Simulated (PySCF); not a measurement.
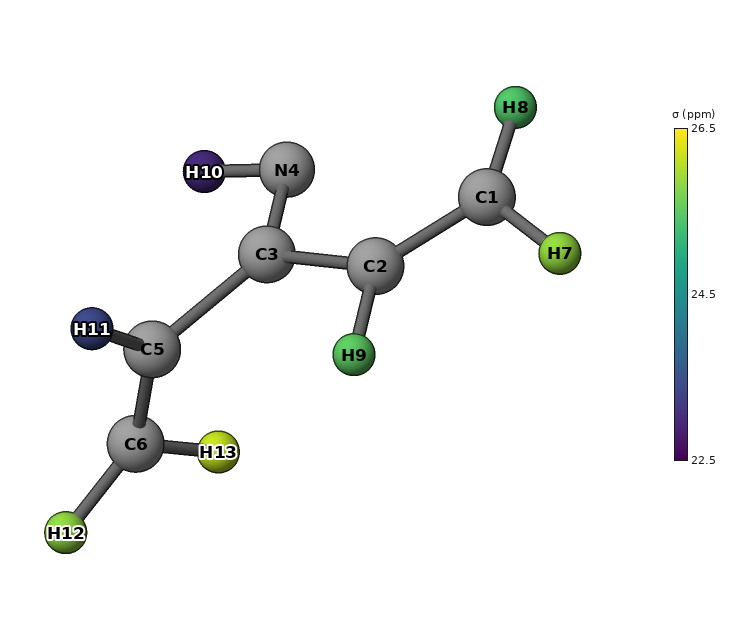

Atoms are coloured by their isotropic NMR shieldings (H only, the others grey). Geometry: a frame of a GFN2-xTB molecular-dynamics simulation, not a minimum. Method: GIAO PBE0/pcSseg-1 NMR shielding, non-relativistic, gas phase (PySCF 2.14.0).

List the isotropic NMR shieldings of the H atoms.

| atom | σ (ppm) |
| --- | --- |
| H7 | 25.85 |
| H8 | 25.41 |
| H9 | 25.52 |
| H10 | 22.99 |
| H11 | 23.40 |
| H12 | 25.83 |
| H13 | 26.14 |

Run time: the PBE0/pcSseg-1 NMR shielding run behind this (13 atoms in its input) took 28 s of wall time on one thread (processor not recorded).
